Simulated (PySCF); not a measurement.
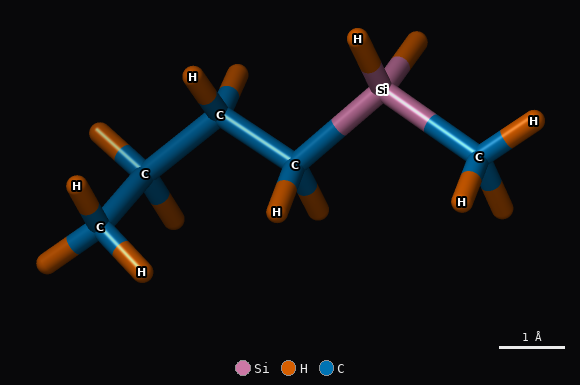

Starting structure of C₅H₁₄Si. The picture is a stick view, seen at a tilt.

The start comes from GFN2-xTB. Its atoms were then displaced at random by about 0.03 Å.

Computed with PBE0-D3(BJ)/def2-SVP geometry optimisation, gas phase (PySCF).

```xyz
20

Si    0.7311    1.7811    0.7176
H     0.6482    1.8794    2.1684
H     2.0015    1.8466    0.2087
C    -0.1327    3.3905    0.0159
H    -1.2763    3.3929    0.3217
H    -0.2421    3.4124   -1.0667
H     0.2725    4.2919    0.3670
C    -0.1712    0.3034    0.0837
C     0.4334   -0.9788    0.6604
C    -0.3246   -2.2717    0.2322
C    -0.2961   -2.5532   -1.2690
H    -1.2424    0.3024    0.4469
H    -0.3230    0.3075   -1.0209
H     1.4111   -1.0441    0.2427
H     0.4864   -0.9894    1.6935
H     0.1207   -3.0713    0.7550
H    -1.3519   -2.1451    0.5165
H    -0.7805   -3.4760   -1.5003
H    -0.7882   -1.7898   -1.8489
H     0.6866   -2.5745   -1.6250
```

Predict the outcome.

Over 6 geometry steps the energy falls by 91.4 kJ/mol. Si1 moves most after the best rigid fit: 0.13 Å. By element the largest moves are Si 0.13 Å, H 0.12 Å, C 0.08 Å. Near-neighbour distances that change, for instance: Si1–H3 1.370 → 1.499 Å, C4–H5 1.184 → 1.101 Å, Si1–C4 1.957 → 1.881 Å, C9–H15 1.035 → 1.104 Å. Bond angles that change, for instance: H5–C4–H6 99.2° → 108.0°, H2–Si1–H3 114.8° → 107.0°, Si1–C8–H13 113.8° → 107.3°.

The structure at the end:

```xyz
20

Si    0.6389    1.8630    0.6917
H     0.6515    1.9264    2.1903
H     2.0685    1.8288    0.2412
C    -0.2037    3.3949   -0.0019
H    -1.2535    3.4510    0.3258
H    -0.1908    3.3858   -1.1030
H     0.3056    4.3107    0.3351
C    -0.2304    0.2860    0.1310
C     0.4164   -1.0056    0.6293
C    -0.3078   -2.2835    0.2092
C    -0.3099   -2.5404   -1.2901
H    -1.2826    0.3378    0.4667
H    -0.2664    0.3063   -0.9727
H     1.4625   -1.0530    0.2752
H     0.4784   -0.9800    1.7309
H     0.1609   -3.1398    0.7236
H    -1.3482   -2.2445    0.5790
H    -0.8009   -3.4950   -1.5327
H    -0.8432   -1.7505   -1.8417
H     0.7172   -2.5843   -1.6876
```

The end point in the same view:

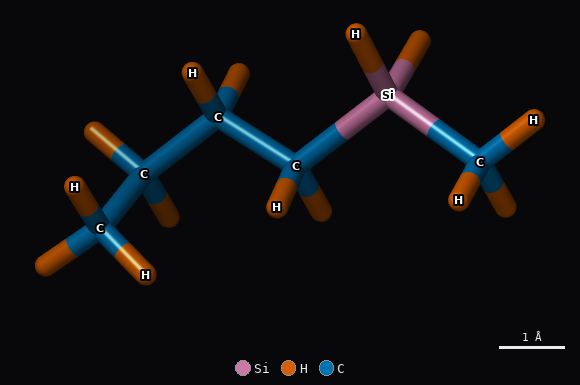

Run time: the PBE0-D3(BJ)/def2-SVP geometry optimisation behind this (20 atoms in its input) took 2.5 min on one thread of AMD EPYC, with a peak memory of 0.64 GiB. The host was shared with other jobs.
